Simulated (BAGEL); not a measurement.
**C2H4O2 (acetic acid): a chain of runs**

Wanted: the energy (HF/def2-SV(P)), then the energy (NEVPT2(2,2)/def2-SV(P)), then the energy (CASPT2(2,2)/def2-SV(P)) of C2H4O2 (acetic acid). 

Program for the calculation: BAGEL 1.2.2.

1 further run of the same task is left out (set aside as unsound or not needed).

**1. The system as given**

The species is C2H4O2 (8 atoms), meant as a singlet with charge 0. As SMILES, `CC(=O)O`. The C1–C2 distance was set to 3.439 Å, away from the relaxed value. At this shape a bond of the SMILES string is far longer than usual.

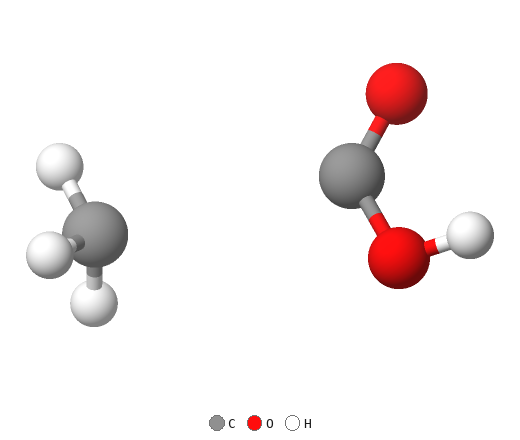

Viewed from a chosen angle; carbon grey, oxygen red, hydrogen white.

**2. The energy at HF/def2-SV(P) (density fitting with svp-jkfit) (run 1)**

The input, input.json:

```json
{ "bagel": [

{
  "title": "molecule",
  "basis": "def2-sv_p_.json",
  "df_basis": "svp-jkfit",
  "angstrom": true,
  "geometry": [
    { "atom": "C", "xyz": [      -0.413597,       2.755936,      -0.773356 ] },
    { "atom": "C", "xyz": [       0.292500,      -0.474400,       0.172400 ] },
    { "atom": "O", "xyz": [       1.373300,      -0.900900,       0.472400 ] },
    { "atom": "O", "xyz": [      -0.812400,      -1.243900,       0.171800 ] },
    { "atom": "H", "xyz": [      -0.852497,       2.760336,      -1.772856 ] },
    { "atom": "H", "xyz": [      -1.150897,       3.186836,      -0.093456 ] },
    { "atom": "H", "xyz": [       0.497903,       3.347236,      -0.761556 ] },
    { "atom": "H", "xyz": [      -0.530700,      -2.127900,       0.446200 ] }
  ]
},

{
  "title": "hf"
},

{
  "title": "print",
  "file": "orbitals.molden",
  "orbitals": true
}

]}
```

The basis set def2-SV(P) is read from a file made from the Basis Set Exchange's data (not shown).

Launch:

```bash
BAGEL_NUM_THREADS=1 BAGEL input.json > input.out
```

Output:

```text
* using 1 threads per process

  ===============================================================
  ===============================================================

  *** Geometry ***

  { "atom" : "C", "xyz" : [     -0.781585,      5.207964,     -1.461431 ] },
  { "atom" : "C", "xyz" : [      0.552745,     -0.896486,      0.325789 ] },
  { "atom" : "O", "xyz" : [      2.595161,     -1.702454,      0.892707 ] },
[... 4 lines of this table left out ...]
  { "atom" : "H", "xyz" : [     -1.002878,     -4.021148,      0.843196 ] },

  Number of auxiliary basis functions:      376

  Since a DF basis is specified, we compute 2- and 3-index integrals:
    o Being stored without compression. Storage requirement is 0.012 GB

  Number of basis functions:       64
  Number of electrons      :       32

    * METHOD: MOLECULE                             0.11

  *** RHF ***

  === Nuclear Repulsion ===
    99.2327699330

      * DIIS with orbital gradients will be used.

  === RHF iteration (def2-sv_p_.json) ===
      0       -226.99374323          0.02967368           0.02
      1       -227.02284005          0.03074497           0.02
      2       -227.34429618          0.00367799           0.02
[... 16 lines of this table left out ...]
     19       -227.35395277          0.00000001           0.02
    * SCF iteration converged.

    * Permanent dipole moment:
           (    0.727535,    -0.933424,     0.366206) a.u.

    * METHOD: HF                                   0.48

    * METHOD: PRINT                                0.01

  ===============================================================
```

Wall time 0.83 s (1 thread of Intel Xeon Platinum 8488C (Sapphire Rapids), shared host); peak memory 0.15 GiB.

**3. A single-point energy at NEVPT2(2,2)/def2-SV(P) (density fitting with svp-jkfit) (run 2)**

The input, input.json:

```json
{ "bagel": [

{
  "title": "molecule",
  "basis": "def2-sv_p_.json",
  "df_basis": "svp-jkfit",
  "angstrom": "true",
  "geometry": [
    { "atom": "C", "xyz": [   -0.413597,    2.755936,   -0.773356 ] },
    { "atom": "C", "xyz": [    0.292500,   -0.474400,    0.172400 ] },
    { "atom": "O", "xyz": [    1.373300,   -0.900900,    0.472400 ] },
    { "atom": "O", "xyz": [   -0.812400,   -1.243900,    0.171800 ] },
    { "atom": "H", "xyz": [   -0.852497,    2.760336,   -1.772856 ] },
    { "atom": "H", "xyz": [   -1.150897,    3.186836,   -0.093456 ] },
    { "atom": "H", "xyz": [    0.497903,    3.347236,   -0.761556 ] },
    { "atom": "H", "xyz": [   -0.530700,   -2.127900,    0.446200 ] }
  ]
},
{
  "title": "hf"
},
{
  "title": "nevpt2",
  "nstate": 1,
  "nact": 2,
  "nclosed": 15,
  "active": [16, 17],
  "maxiter": 200,
  "natocc": "true",
  "ncore": 4
},
{
  "title": "print",
  "file": "orbitals.molden",
  "orbitals": "true"
}

]}
```

The basis set def2-SV(P) is read from a file made from the Basis Set Exchange's data (not shown).

Launch:

```bash
BAGEL_NUM_THREADS=1 BAGEL input.json > input.out
```

Output:

```text
* using 1 threads per process

  ===============================================================
  ===============================================================

  *** Geometry ***

  { "atom" : "C", "xyz" : [     -0.781585,      5.207964,     -1.461431 ] },
  { "atom" : "C", "xyz" : [      0.552745,     -0.896486,      0.325789 ] },
  { "atom" : "O", "xyz" : [      2.595161,     -1.702454,      0.892707 ] },
[... 4 lines of this table left out ...]
  { "atom" : "H", "xyz" : [     -1.002878,     -4.021148,      0.843196 ] },

[... 23 lines left out ...]
    * SCF iteration converged.
[... 1 line left out ...]
    * Permanent dipole moment:
[... 28 lines left out ...]
    * Second-order optimization converged. *
[... 9 lines left out ...]
     * ci vector, state   0, <S^2> = 0.0000
       2.     0.8040585369
       .2    -0.5945501402

  === DF-NEVPT2 calculation ===

    * 3-index integral transformation done
    * assembly done

      NEVPT2 correlation energy:   -0.5828590105      0.08

          (+0)     -0.4788055042
          (+0)'    -0.0129051027
          (+1)     -0.0344539874
          (+1)'    -0.0000000000
          (+2)     -0.0001718385
          (-1)     -0.0563168797
          (-1)'     0.0000000000
          (-2)     -0.0002056980

      NEVPT2 total energy:       -228.0587954280

    * METHOD: NEVPT2                               1.12

    * METHOD: PRINT                                0.01

  ===============================================================
```

Wall time 1.9 s (1 thread of Intel Xeon Platinum 8488C (Sapphire Rapids), shared host); peak memory 0.15 GiB.

**4. A single-point energy at CASPT2(2,2)/def2-SV(P) (density fitting with svp-jkfit) (run 3)**

Changes to input.json since step 3:

```diff
@@ -19,6 +19,7 @@
 {
-  "title": "hf"
+  "title": "hf",
+  "charge": 0
 },
 {
-  "title": "nevpt2",
+  "title": "casscf",
   "nstate": 1,
@@ -26,6 +27,6 @@
   "nclosed": 15,
+  "charge": 0,
   "active": [16, 17],
   "maxiter": 200,
-  "natocc": "true",
-  "ncore": 4
+  "natocc": "true"
 },
@@ -35,2 +36,12 @@
   "orbitals": "true"
+},
+{
+  "title": "smith",
+  "method": "caspt2",
+  "ms": "true",
+  "xms": "true",
+  "sssr": "true",
+  "shift": 0.2,
+  "shift_imag": "true",
+  "ncore": 4
 }
```

The basis set def2-SV(P) is read from a file made from the Basis Set Exchange's data (not shown).

Launch:

```bash
BAGEL_NUM_THREADS=1 BAGEL input.json > input.out
```

Output:

```text
* using 1 threads per process

  ===============================================================
  ===============================================================

  *** Geometry ***

  { "atom" : "C", "xyz" : [     -0.781585,      5.207964,     -1.461431 ] },
  { "atom" : "C", "xyz" : [      0.552745,     -0.896486,      0.325789 ] },
  { "atom" : "O", "xyz" : [      2.595161,     -1.702454,      0.892707 ] },
[... 4 lines of this table left out ...]
  { "atom" : "H", "xyz" : [     -1.002878,     -4.021148,      0.843196 ] },

[... 25 lines left out ...]
    * Permanent dipole moment:
[... 37 lines left out ...]
     * ci vector, state   0, <S^2> = 0.0000
[... 21 lines left out ...]
       #      aibj      arbs      arbi      airj      risj      airs      arst      rist         Etot      error   time
[... 8 lines left out ...]
      ------------------------------------------------------------------------------------------------------------------

    * CASPT2 energy : state  0     -228.0701250527
        w/o shift correction       -228.0672311000
        reference weight              0.8447953549

    * METHOD: SMITH                                0.35

  ===============================================================
```

It took 2.2 s on 1 thread of Intel Xeon Platinum 8488C (Sapphire Rapids), shared host; peak memory 0.15 GiB.

**5. Results**

```
                                   quantity          value
         run 1, HF/def2-SV(P): total energy  -227.35395 Eh
        run 1, HF/def2-SV(P): dipole moment         3.15 D
          run 1, HF/def2-SV(P): HOMO energy       -7.73 eV
          run 1, HF/def2-SV(P): LUMO energy       -1.23 eV
        run 1, HF/def2-SV(P): HOMO–LUMO gap        6.49 eV
run 2, NEVPT2(2,2)/def2-SV(P): total energy  -228.05880 Eh
run 3, CASPT2(2,2)/def2-SV(P): total energy  -228.07013 Eh
```

One bond (run 1, HF/def2-SV(P)) is far stretched, which a spin-restricted single reference describes badly; a broken-symmetry solution may lie lower.
